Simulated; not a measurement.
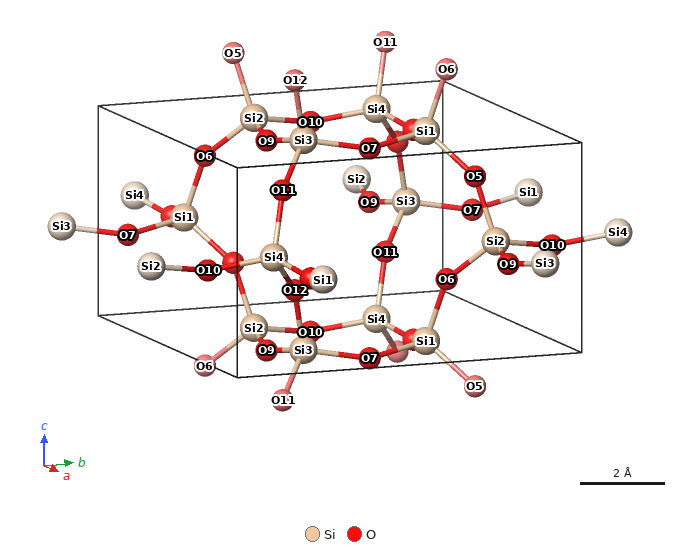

Fig. 1: The input geometry (ball-and-stick view of the cell 2 times as large as that of the calculation, set on its symmetry axes, seen slightly off an axis; neighbours outside the cell are drawn fainter; atoms are numbered from 1 in the order of the input).

## Phonon calculation, with input and output: SiO₂

SiO₂ (12 atoms in the cell), computed with DFT PBE, scalar-relativistic, plane waves, PAW.

The structure was made by a generator, so it may or may not be a known phase. The run did not end well. Figures and captions count atoms from 1; the log counts them from 0 in places.

## The input
```yaml
crystal:
  lattice:
    - [-4.4250603925, 4.4250603925, 2.5421086355]
    - [4.4250603925, -4.4250603925, 2.5421086355]
    - [4.4250603925, 4.4250603925, -2.5421086355]
  atoms:
    - { symbol: Si, position: [0.32318726, 0.6787061258, 0.0] }
    - { symbol: Si, position: [0.6787061258, 0.32318726, 0.0] }
    - { symbol: Si, position: [0.6787061258, 0.6787061258, 0.3555188658] }
    - { symbol: Si, position: [0.32318726, 0.32318726, 0.6444811342] }
    - { symbol: O, position: [0.4197925938, 0.978527749, 0.0] }
    - { symbol: O, position: [0.978527749, 0.4197925938, 0.0] }
    - { symbol: O, position: [0.5519811509, 0.7651646937, 0.2131835427] }
    - { symbol: O, position: [0.3387976082, 0.5519811509, 0.7868164573] }
    - { symbol: O, position: [0.7651646937, 0.5519811509, 0.2131835427] }
    - { symbol: O, position: [0.5519811509, 0.3387976082, 0.7868164573] }
    - { symbol: O, position: [0.978527749, 0.978527749, 0.5587351552] }
    - { symbol: O, position: [0.4197925938, 0.4197925938, 0.4412648448] }
basis:
  ecutwfc: 420
kpoints:
  mp_grid: { grid: [6, 6, 6] }
hamiltonian:
  xc: pbe
scf:
  occupations: { method: fixed }
output:
  eigenvalues: true
phonons:
  method: dfpt
  dielectric: true
  rigid_motions: translations
```

Hardware: 1 thread of Intel Xeon @ 2.50GHz (Skylake/Cascade Lake), 12 GiB of memory available, shared host.

Launch command:
```bash
dft run input.yaml --threads 1 --pin off --max-ram 2560MiB --backend cpu --events-out ev --progress --plain --runs-dir out
```

## What the program printed
```
Engine: dft, x86_64-unknown-linux-gnu
Pseudopotentials: kind: paw
Pseudopotential: Si, paw, valence charge 4, recommended cutoff 420 eV (normal), Si.paw
Pseudopotential: O, paw, valence charge 6, recommended cutoff 420 eV (normal), O.paw
Functional definition: PBE
  parameter kappa = 0.804
  parameter beta = 0.06672455060314922
  exchange = pbe_x(kappa = kappa, mu = beta*pi^2/3)
  correlation = pbe_c(beta = beta)
Crystal: 12 atoms, lattice volume = 199.110 Å³
Basis set: ecut = 420 eV, 3901 PW (Γ), exchange–correlation on 96×96×96 points (8 copies of the dense FFT grid, shifted against one another)
Bands: 44, of which v1, the nominal top of the filled ones, is band 32 counted from 1 (31 counted from 0)
Symmetry: 8 space group operations
k-points: 112 of 216 (irreducible under 1 space group operation, time reversal used)
Non-local potential: Si, projectors of the file, l = 0: 2, l = 1: 2, l = 2: 2
Non-local potential: O, projectors of the file, l = 0: 2, l = 1: 2, l = 2: 1
PAW form: soft (Blöchl's): semilocal exchange-correlation on the pseudo side does not see the compensation charge
PAW one-centre angular grid: Si, 110 points (default); XC on 64 Gauss nodes
PAW one-centre angular grid: O, 110 points (default); XC on 64 Gauss nodes
Initial density: superposition of atomic densities (neutral atoms: chi_scale 0, normalization atom), corrected by the library's trained network
Initial wavefunctions: pseudopotential atomic-orbital guess
Functional: x = pbe(κ = 0.804, μ = 0.2195149727645171), c = pbe(β = 0.06672455060314922)
SCF iter   1: F=—  HF=-7096.371448 eV  |F-HF|=—  |Δ(HF+E_count)|=         —  Δρ=1.22e-3  dr2=1.98e-3  ethr=1.77e-3  ⟨swp⟩=4.6  Hψ=21055  notcnv=0  defer=1078
preconditioner: auto → Resta (q_TF=auto, 2.258 Å⁻¹)  ε∞=2.7  [insulator: Δε(μ)=5.494 eV  Ē_g=16.374 eV  n_scr=44 (ndim 8)  ℏωp=21.1 eV  f_vac=0.304  ε∞_Penn≈2.7]
SCF iter   2: F=—  HF=-7096.373749 eV  |F-HF|=—  |Δ(HF+E_count)|=   2.30e-3  Δρ=5.64e-4  dr2=2.84e-4  ethr=3.09e-6  ⟨swp⟩=3.0  Hψ=9382  notcnv=0  defer=1119
SCF iter   3: F=—  HF=-7096.374216 eV  |F-HF|=—  |Δ(HF+E_count)|=   4.68e-4  Δρ=2.62e-4  dr2=9.01e-5  ethr=4.44e-7  ⟨swp⟩=2.0  Hψ=6966  notcnv=0  defer=1119
SCF iter   4: F=—  HF=-7096.374341 eV  |F-HF|=—  |Δ(HF+E_count)|=   1.25e-4  Δρ=3.99e-5  dr2=3.71e-6  ethr=1.41e-7  ⟨swp⟩=2.0  Hψ=7564  notcnv=0  defer=1119
SCF iter   5: F=—  HF=-7096.374261 eV  |F-HF|=—  |Δ(HF+E_count)|=   8.02e-5  Δρ=2.49e-5  dr2=9.22e-7  ethr=5.80e-9  ⟨swp⟩=2.0  Hψ=7572  notcnv=0  defer=1076
SCF iter   6: F=—  HF=-7096.374261 eV  |F-HF|=—  |Δ(HF+E_count)|=   2.45e-7  Δρ=9.07e-6  dr2=1.35e-7  ethr=1.44e-9  ⟨swp⟩=2.0  Hψ=7720  notcnv=0  defer=1077
SCF iter   7: F=—  HF=-7096.374261 eV  |F-HF|=—  |Δ(HF+E_count)|=   4.33e-8  Δρ=1.55e-6  dr2=5.91e-9  ethr=2.10e-10  ⟨swp⟩=2.0  Hψ=7056  notcnv=0  defer=1077
SCF iter   8: F=—  HF=-7096.374261 eV  |F-HF|=—  |Δ(HF+E_count)|=  1.72e-10  Δρ=2.53e-7  dr2=2.18e-10  ethr=9.24e-12  ⟨swp⟩=2.2  Hψ=7405  notcnv=0  defer=1077
SCF iter   9: F=-7096.374261 eV  HF=-7096.374261 eV  |F-HF|=1.82e-12  |Δ(HF+E_count)|=  8.19e-12  Δρ=5.55e-8  dr2=9.94e-12  ethr=1.00e-12  ⟨swp⟩=18.4  Hψ=36071  notcnv=0
SCF 1 converged in 9 iterations: F = -7096.374261 eV  dr2 = 9.94e-12
  greatest PAW one-centre occupation: 0.860 electrons in one spin orbital (limit 2), on the O atom at site 11 (counted from 0), in its partial waves of l = 0
```

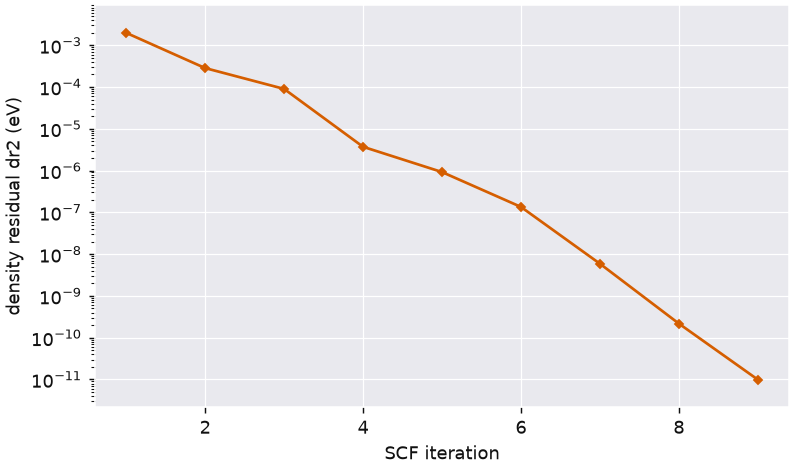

Fig. 2: Convergence of the self-consistent field: density residual dr2 against the SCF iteration. The run ended after 9 iterations.

```
NSCF: frozen V_eff on 2 k-points
DFPT response loops at Γ: preconditioner auto → none (the input reference at scf.mixing.eps_inf says where Resta's filter doesn't serve); β = 0.50; Broyden in place of MSR1
the run's response loops start from zero, take more passes and end by a threshold: the memory limit or budget leaves too little room for the subspace of the ground state's own states beside the solves, or none could be made (phonons.method)
```

## What the run reported

```csv
quantity,value
outcome,stopped at the time limit
space group (tolerance 0.01 Å),I4mm (107)
wall time,35 min
peak memory,2 GiB
```

The run was cut off by its time limit, so the output is incomplete.
